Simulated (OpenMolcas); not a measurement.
# N2H (dinitrogen monohydride): a chain of runs

We compute the energy (UHF/STO-3G), then a single-point energy (CASSCF(5,5)/STO-3G), then the energy (CASPT2(5,5)/STO-3G), then a single-point energy (SC-NEVPT2(5,5)/STO-3G), then a single-point energy (MRCI(5,5)/STO-3G) of N2H (dinitrogen monohydride). 

The calculation is run with OpenMolcas 26.06.

## Step 1: The structure to begin with

The species is N2H (3 atoms), meant as a doublet with charge 0. SMILES: `[N]=N`. The N2–H3 distance was set to 1.556 Å, away from the relaxed value. At this shape a bond of the SMILES string is far longer than usual.

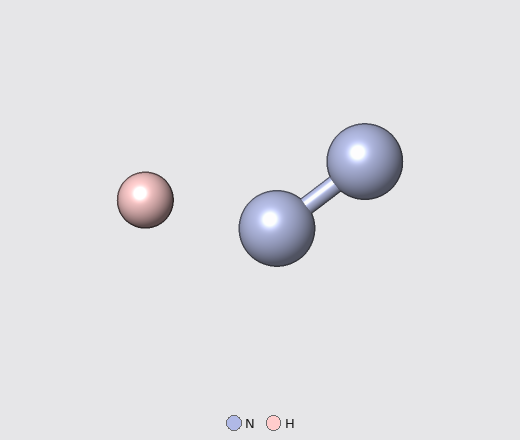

The structure, seen from a chosen angle (nitrogen light blue, hydrogen pink).

## Step 2: The energy at UHF/STO-3G (run 1)

Contents of step1.input:

```
* HN2 Hartree-Fock
>>> EXPORT MOLCAS_PRINT=2

&GATEWAY
  BasLib=$CurrDir
  Coord
  3
  angstrom
  N        0.829661      -1.146088       0.335091
  N       -0.128709      -0.691028      -0.142869
  H       -0.472040       0.825820      -0.172480
  Basis=STO-3G
  Group=NoSym

&SEWARD

&SCF
  UHF
  Spin=2
  Scramble=0.25
  PrOrbitals=1 1
```

The basis set STO-3G is read from a file made from the Basis Set Exchange's data (not shown).

Launch:

```console
export MOLCAS_MEM=1860
pymolcas step1.input > step1.log
```

Log:

```text
--- Start Module: gateway ---
[...]
--- Stop Module: gateway /rc=_RC_ALL_IS_WELL_ ---
--- Start Module: seward ---
[...]
      Basis functions           11
--- Stop Module: seward /rc=_RC_ALL_IS_WELL_ ---
--- Start Module: scf ---
[...]
       Convergence after  21 Iterations
[...]
::    Total SCF energy                               -107.9521297692
[...]
      Total spin, S                                     0.6846114590
[...]
      Total electronic charge=   15.000000
      Total            charge=   -0.000000
[...]
      Dipole Moment (debye):
      Origin of the operator (angstrom)=    0.3219   -0.8580    0.0868
                   X= -7.0296E-02               Y=  5.3360E-01               Z=  1.7264E-02           Total=  5.3849E-01
      Quadrupole Moment (debye*angstrom):
[...]
--- Stop Module: scf /rc=_RC_ALL_IS_WELL_ ---
[...]
```

Run time: 1.9 s. Hardware: 1 thread of Arm Neoverse V1, shared host; peak memory 0.37 GiB.

## Step 3: A single-point energy at CASSCF(5,5)/STO-3G (run 2)

Contents of step2.input:

```
* HN2 CASSCF

&gateway
 baslib=$CurrDir
 coord
 3
 angstrom
 N        0.829661      -1.146088       0.335091
 N       -0.128709      -0.691028      -0.142869
 H       -0.472040       0.825820      -0.172480
 basis=STO-3G
 group=NoSym

&seward

&rasscf
 fileorb=$CurrDir/step1.UnaOrb
 spin=2
 nactel=5 0 0
 inactive=5
 ras2=5
 orblisting=Nothing
 orbappear=Compact
```

The basis set STO-3G is read from a file made from the Basis Set Exchange's data (not shown).

Launch:

```console
export MOLCAS_MEM=1860
pymolcas step2.input > step2.log
```

Log:

```text
--- Start Module: gateway ---
[...]
--- Stop Module: gateway /rc=_RC_ALL_IS_WELL_ ---
--- Start Module: seward ---
[...]
      Basis functions           11
--- Stop Module: seward /rc=_RC_ALL_IS_WELL_ ---
--- Start Module: rasscf ---
[...]
      Number of active orbitals                  5
[...]
      Spin quantum number                      0.5
[...]
      Active orbitals                            5
[...]
      Number of CSFs                            75
[...]
      Number of root(s) required                 1
[...]
      Convergence after 13 iterations
[...]
      printout of CI-coefficients larger than  0.05 for root  1
      energy=    -108.050736
      conf/sym  11111     Coeff  Weight
             1  22u00  -0.94879 0.90021
             6  2udu0   0.11106 0.01233
            16  2uud0   0.06438 0.00414
            30  20u20  -0.13633 0.01859
            35  ududu  -0.06321 0.00400
            36  uduud  -0.10812 0.01169
[...]
      Natural orbitals and occupation numbers for root  1
      sym 1:   1.906106   1.907044   1.001330   0.091414   0.094106
      ************************************************************************************************************************
      *                                                    Final results                                                     *
[...]
::    RASSCF root number  1 Total energy:   -108.05073632
[...]
      Total electronic charge=   15.000000
      Total            charge=   -0.000000
[...]
      Dipole Moment (debye):
      Origin of the operator (angstrom)=    0.3219   -0.8580    0.0868
                   X= -2.7481E-02               Y=  2.3563E-01               Z=  9.5774E-03           Total=  2.3742E-01
      Quadrupole Moment (debye*angstrom):
[...]
--- Stop Module: rasscf /rc=_RC_ALL_IS_WELL_ ---
[...]
```

Run time: 1.8 s. Hardware: 1 thread of Arm Neoverse V1, shared host; peak memory 0.37 GiB.

## Step 4: A single-point energy at CASPT2(5,5)/STO-3G (run 3)

Contents of step3.input:

```
>>> EXPORT MOLCAS_PRINT=2

&GATEWAY
  BasLib=$CurrDir
  Coord
  3
  angstrom
  N        0.829661      -1.146088       0.335091
  N       -0.128709      -0.691028      -0.142869
  H       -0.472040       0.825820      -0.172480
  Basis=STO-3G
  Group=NoSym

&SEWARD

&RASSCF
  FileOrb=$CurrDir/step2.RasOrb
  Spin=2
  Nactel=5 0 0
  Inactive=5
  Ras2=5
  OrbListing=Nothing
  OrbAppear=Compact

&CASPT2
  Imaginary=0.1
  Frozen=2
```

The basis set STO-3G is read from a file made from the Basis Set Exchange's data (not shown).

Launch:

```console
export MOLCAS_MEM=1860
pymolcas step3.input > step3.log
```

Log:

```text
--- Start Module: gateway ---

                                              &GATEWAY

                       available to each process: 1.9 GB of memory, 1 thread

 Basis Set     1 Label: N.STO-3G
 Basis set is read from library:.
 basistype.tbl is not found

 Basis Set     2 Label: H.STO-3G
 Basis set is read from library:.
 basistype.tbl is not found

++    Symmetry information:
      ---------------------

                    Character Table for C1

                             E
                    a        1  x, y, xy, Rz, z, xz, Ry, yz, Rx, I
--

++    Basis set information:
      ----------------------

      Basis set label: N.STO-3G.........

[... 109 lines left out ...]
      Nuclear repulsion energy =   26.19788811
[... 84 lines left out ...]
      Note: transformation to natural orbitals
[... 4 lines left out ...]
      conf/sym  11111     Coeff  Weight
[... 13 lines left out ...]
++    Final optimization conditions:
[... 16 lines left out ...]
::    RASSCF root number  1 Total energy:   -108.05073632
[... 57 lines left out ...]
      Natural orbitals for root   1 are written to the RASORB.1 file
[... 53 lines left out ...]
      Imaginary shift                            0.10
[... 11 lines left out ...]
++ CASPT2 computation for group   1

********************************************************************************
 Multi-State initialization phase begins for group   1
--------------------------------------------------------------------------------
********************************************************************************
 Compute H0 matrices for state    1
--------------------------------------------------------------------------------
--------------------------------------------------------------------------------
 H0 matrices have been computed.

********************************************************************************
  CASPT2 EQUATION SOLUTION
--------------------------------------------------------------------------------
 Invalid disk address                    -8
 I/O error in DaFile_checkarg
 Unit =                    45

--- Stop Module: caspt2 /rc=-6 ---

.########################.
.# Non-zero return code #.
.########################.

    Timing: Wall=1.46 User=1.19 System=0.27
```

Wall time 1.7 s (1 thread of Arm Neoverse V1, shared host); peak memory 0.37 GiB.

The run ended with an error.

## Step 5: A single-point energy at SC-NEVPT2(5,5)/STO-3G (run 4)

Contents of step4.inp:

```
* HN2 NEVPT2
&GATEWAY
BasLib=$CurrDir
Coord
3
angstrom
N        0.829661      -1.146088       0.335091
N       -0.128709      -0.691028      -0.142869
H       -0.472040       0.825820      -0.172480
Basis=STO-3G
Group=NoSym
&SEWARD
&RASSCF
FileOrb=$CurrDir/step2.RasOrb
Spin=2
Nactel=5 0 0
Inactive=5
Ras2=5
OrbListing=Nothing
OrbAppear=Compact
&CASPT2
SC-NEVPT2
Frozen=2
```

The basis set STO-3G is read from a file made from the Basis Set Exchange's data (not shown).

Launch:

```console
export MOLCAS_MEM=1860
pymolcas step4.inp > step4.log
```

Log:

```text
--- Start Module: gateway ---
[...]
--- Stop Module: gateway /rc=_RC_ALL_IS_WELL_ ---
[...]
      Basis functions           11
[...]
--- Start Module: rasscf ---
[...]
      Number of active orbitals                  5
[...]
      Spin quantum number                      0.5
[...]
      Active orbitals                            5
[...]
      Number of CSFs                            75
[...]
      Number of root(s) required                 1
[...]
      Convergence after  4 iterations
[...]
      printout of CI-coefficients larger than  0.05 for root  1
      energy=    -108.050736
      conf/sym  11111     Coeff  Weight
             1  22u00  -0.94879 0.90021
             6  2udu0   0.11106 0.01233
            16  2uud0   0.06438 0.00414
            30  20u20  -0.13633 0.01859
            35  ududu  -0.06321 0.00400
            36  uduud  -0.10812 0.01169
[...]
      Natural orbitals and occupation numbers for root  1
      sym 1:   1.906106   1.907044   1.001330   0.091414   0.094106
      ************************************************************************************************************************
      *                                                    Final results                                                     *
[...]
::    RASSCF root number  1 Total energy:   -108.05073632
[...]
      Total electronic charge=   15.000000
      Total            charge=    0.000000
[...]
      Dipole Moment (debye):
      Origin of the operator (angstrom)=    0.3219   -0.8580    0.0868
                   X= -2.7480E-02               Y=  2.3563E-01               Z=  9.5784E-03           Total=  2.3742E-01
      Quadrupole Moment (debye*angstrom):
[...]
--- Stop Module: rasscf /rc=_RC_ALL_IS_WELL_ ---
--- Start Module: caspt2 ---
[...]
 ###    WARNING: User changed nr of frozen orbitals.                         ###
 ###############################################################################
[...]
      E2 (Variational):          -0.0483558158
[...]
      E2 (Variational):          -0.0480438172
      Total energy:            -108.0987801368
[...]
      Reference weight:           0.98176
[...]
::    SC-NEVPT2 Root  1     Total energy:   -108.09878014
[...]
--- Stop Module: caspt2 /rc=_RC_ALL_IS_WELL_ ---
[...]
```

It took 1.7 s on 1 thread of Arm Neoverse V1, shared host; peak memory 0.37 GiB.

## Step 6: The energy at MRCI(5,5)/STO-3G (run 5)

Contents of step5.input:

```
* HN2 MRCI
&GATEWAY
BasLib=$CurrDir
Coord
3
angstrom
N        0.829661      -1.146088       0.335091
N       -0.128709      -0.691028      -0.142869
H       -0.472040       0.825820      -0.172480
Basis=STO-3G
Group=NoSym
&SEWARD
&RASSCF
FileOrb=$CurrDir/step2.RasOrb
Spin=2
Nactel=5 0 0
Inactive=5
Ras2=5
OrbListing=Nothing
OrbAppear=Compact
&MOTRA
LumOrb
Frozen=2
&GUGA
Electrons=11
Spin=2
Inactive=3
Active=5
CIAll=1
&MRCI
SDCI
```

The basis set STO-3G is read from a file made from the Basis Set Exchange's data (not shown).

Launch:

```console
export MOLCAS_MEM=1860
pymolcas step5.input > step5.log
```

Log:

```text
--- Start Module: gateway ---
[...]
--- Stop Module: gateway /rc=_RC_ALL_IS_WELL_ ---
[...]
      Basis functions           11
[...]
      Number of active orbitals                  5
[...]
      Spin quantum number                      0.5
[...]
      Active orbitals                            5
[...]
      Number of CSFs                            75
[...]
      Number of root(s) required                 1
[...]
      Convergence after  4 iterations
[...]
      printout of CI-coefficients larger than  0.05 for root  1
      energy=    -108.050736
      conf/sym  11111     Coeff  Weight
             1  22u00  -0.94879 0.90021
             6  2udu0   0.11106 0.01233
            16  2uud0   0.06438 0.00414
            30  20u20  -0.13633 0.01859
            35  ududu  -0.06321 0.00400
            36  uduud  -0.10812 0.01169
[...]
      Natural orbitals and occupation numbers for root  1
      sym 1:   1.906106   1.907044   1.001330   0.091414   0.094106
      ************************************************************************************************************************
      *                                                    Final results                                                     *
[...]
::    RASSCF root number  1 Total energy:   -108.05073632
[...]
      Dipole Moment (debye):
      Origin of the operator (angstrom)=    0.3219   -0.8580    0.0868
                   X= -2.7480E-02               Y=  2.3563E-01               Z=  9.5784E-03           Total=  2.3742E-01
      Quadrupole Moment (debye*angstrom):
[...]
      *** WARNING: Default frozen orbitals is overwritten by user input.
      *** Default values:   2
[...]
--- Start Module: guga ---
[...]
--- Stop Module: guga /rc=_RC_ALL_IS_WELL_ ---
--- Start Module: mrci ---
[...]
       (But an ACPF correction will be computed)
       USE THE DEFAULT ACPF G-VALUE GFAC=  0.18181818181818182
[...]
                      CI ENERGY:  -108.11367224
[...]
                ACPF CORRECTION:    -0.00220344
[...]
      Total electronic charge=   15.000000
      Total            charge=   -0.000000
[...]
     ACPF CORRECTION:     -0.00220344
[...]
  CI State   1     Total energy:   -108.11367224     QDav:     -0.00271421     QACPF:     -0.00220344
[...]
--- Stop Module: mrci /rc=_RC_ALL_IS_WELL_ ---
[...]
```

Run time: 3.3 s. Hardware: 1 thread of Arm Neoverse V1, shared host; peak memory 0.37 GiB.

## Step 7: Results

| quantity | value |
| --- | --- |
| run 1, UHF/STO-3G: total energy | -107.95213 Eh |
| run 1, UHF/STO-3G: dipole moment | 0.54 D |
| run 1, UHF/STO-3G: HOMO energy (highest over α and β) | -9.40 eV |
| run 1, UHF/STO-3G: LUMO energy (lowest over α and β) | 6.84 eV |
| run 1, UHF/STO-3G: ⟨S²⟩ | 1.153 |
| run 2, CASSCF(5,5)/STO-3G: total energy | -108.05074 Eh |
| run 2, CASSCF(5,5)/STO-3G: dipole moment (CASSCF density) | 0.24 D |
| run 4, SC-NEVPT2(5,5)/STO-3G: total energy | -108.09878 Eh |
| run 4, SC-NEVPT2(5,5)/STO-3G: dipole moment (CASSCF density) | 0.24 D |
| run 5, MRCI(5,5)/STO-3G: total energy | -108.11367 Eh |
| run 5, MRCI(5,5)/STO-3G: dipole moment (CASSCF density) | 0.24 D |
| run 3, CASPT2(5,5)/STO-3G | no result (crashed) |

In words: ⟨S²⟩ (run 1, UHF/STO-3G) is 1.15 where a pure doublet has 0.75: the reference is spin-contaminated. 1 of the 5 runs did not end normally.
